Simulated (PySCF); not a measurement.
Run report: SiH$_{3}$O$_{3}$, property calculation

The run: property calculation of SiH$_{3}$O$_{3}$, multiplicity 2. Method and program: CCSD/STO-3G, UHF (PySCF 2.14.0).

The geometry comes from this level: PBE0-D4/def2-TZVP.

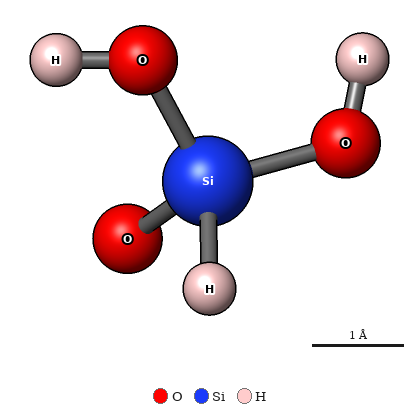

*The input geometry (ball-and-stick view, seen at a tilt).*

Bond lengths as drawn: H–O 0.96 Å, H–Si 1.48 Å and O–Si 1.62 to 1.66 Å.

## Input file (input.py)
```python
# [O][SiH](O)O
from pyscf import gto, cc

system = gto.M(
    atom='''
O     -2.974618    -1.784468     0.000567
Si    -0.556335     0.172721     0.362072
O      1.516694    -0.591862     2.489525
O      0.999476     0.481691    -2.289214
H     -1.980811     2.416015     1.250810
H      3.077419    -1.316194     1.922607
H      0.034015     0.493407    -3.822349
''',
    basis='sto-3g',
    unit='bohr',
    spin=1,
    max_memory=1860,
    verbose=3,
)

mf = system.UHF()
mf.conv_tol = 1e-10
mf.kernel()
if not mf.converged:
    mf = mf.newton().run(mf.mo_coeff, mf.mo_occ)

mycc = cc.CCSD(mf)
mycc.kernel()
etot = mycc.e_tot
print('E = %.10f Eh' % etot)
mf.analyze()
quad = mf.quad_moment()
dm_corr = mycc.make_rdm1(ao_repr=True)
dip_corr = mf.dip_moment(system, dm_corr)
```

Command:
```bash
OMP_NUM_THREADS=1 python input.py
```

## The program's output
```
WARN: HOMO -0.365625720200984 >= LUMO -0.365625720200984

converged SCF energy = -508.88732514777  <S^2> = 0.7542497  2S+1 = 2.0042452
E(UCCSD) = -509.0334445578671  E_corr = -0.1461194100973369
E = -509.0334445579 Eh
**** MO energy ****
                             alpha | beta                alpha | beta
MO #1   energy= -68.0703911873618  | -68.0711977627136  occ= 1 | 1
MO #2   energy= -20.2046581292133  | -20.1879852848486  occ= 1 | 1
MO #3   energy= -20.1879757870121  | -20.1876236649106  occ= 1 | 1
MO #4   energy= -20.1875335650407  | -20.1766320026958  occ= 1 | 1
MO #5   energy= -6.04707374909179  | -6.04851485992392  occ= 1 | 1
MO #6   energy= -4.07350610916909  | -4.0752710576331   occ= 1 | 1
MO #7   energy= -4.07296875485455  | -4.07424495685536  occ= 1 | 1
MO #8   energy= -4.07221035158761  | -4.07379846304338  occ= 1 | 1
MO #9   energy= -1.28868879253951  | -1.27575072578036  occ= 1 | 1
MO #10  energy= -1.2486866529796   | -1.24050712568016  occ= 1 | 1
MO #11  energy= -1.24024011563433  | -1.0959701983503   occ= 1 | 1
MO #12  energy= -0.684045079931835 | -0.677156959941264 occ= 1 | 1
MO #13  energy= -0.597377030773615 | -0.594109240371286 occ= 1 | 1
MO #14  energy= -0.555673812099767 | -0.522928496550155 occ= 1 | 1
MO #15  energy= -0.511917953312983 | -0.475902655458877 occ= 1 | 1
MO #16  energy= -0.464866373524171 | -0.411710909702516 occ= 1 | 1
MO #17  energy= -0.426951750057708 | -0.402853084970319 occ= 1 | 1
MO #18  energy= -0.40545245332946  | -0.378965331574138 occ= 1 | 1
MO #19  energy= -0.378750256484941 | -0.339985363373187 occ= 1 | 1
MO #20  energy= -0.371270860553607 | -0.331345076986227 occ= 1 | 1
MO #21  energy= -0.355627934120663 | 0.336335631436163  occ= 1 | 0
MO #22  energy= 0.457373856097537  | 0.466857252426412  occ= 0 | 0
MO #23  energy= 0.505903817853811  | 0.509651500671372  occ= 0 | 0
MO #24  energy= 0.544334647889789  | 0.564841478791685  occ= 0 | 0
MO #25  energy= 0.594126407980776  | 0.624806047676243  occ= 0 | 0
MO #26  energy= 0.748268930136609  | 0.748010618914544  occ= 0 | 0
MO #27  energy= 0.754815832286843  | 0.762657079474544  occ= 0 | 0

To work with the spin densities directly, `use mulliken_meta_spin()` only printing them here.

 ** Mulliken spin pop alpha/beta on meta-lowdin orthogonal AOs **
 ** Mulliken Spin Density (per atom)  **
spin density of  0 O =      1.03728
spin density of  1 Si =     -0.07045
spin density of  2 O =      0.00236
spin density of  3 O =     -0.00172
spin density of  4 H =      0.03296
spin density of  5 H =     -0.00083
spin density of  6 H =      0.00040
 ** Mulliken pop alpha/beta on meta-lowdin orthogonal AOs **
 ** Mulliken atomic charges   ( Nelec_alpha | Nelec_beta ) **
charge of  0O =     -0.26949  (     4.65339      3.61611 )
charge of  1Si =      0.95003  (     6.48976      6.56021 )
charge of  2O =     -0.38880  (     4.19558      4.19322 )
charge of  3O =     -0.39879  (     4.19854      4.20026 )
charge of  4H =     -0.16370  (     0.59833      0.56537 )
charge of  5H =      0.13800  (     0.43058      0.43141 )
charge of  6H =      0.13275  (     0.43383      0.43342 )
Dipole moment(X, Y, Z, Debye):  0.34992,  0.21578, -1.31057
Traceless quadrupole moment (Debye*A):

Dipole moment(X, Y, Z, Debye):  0.41658,  0.12166, -1.23816
```

## Summary

| quantity | value |
| --- | --- |
| outcome | converged |
| total energy | −509.033445 hartree |
| SCF energy | −508.887325 hartree |
| correlation energy | −0.146119 hartree |
| basis functions | 27 |
| T1 diagnostic | 0.009 |
| ⟨S²⟩ | 0.754 |
| hardware | 1 thread of Arm Neoverse V1, 24 GiB of memory available, shared host |
| wall time | 4.5 s |
| peak memory | 0.14 GiB |
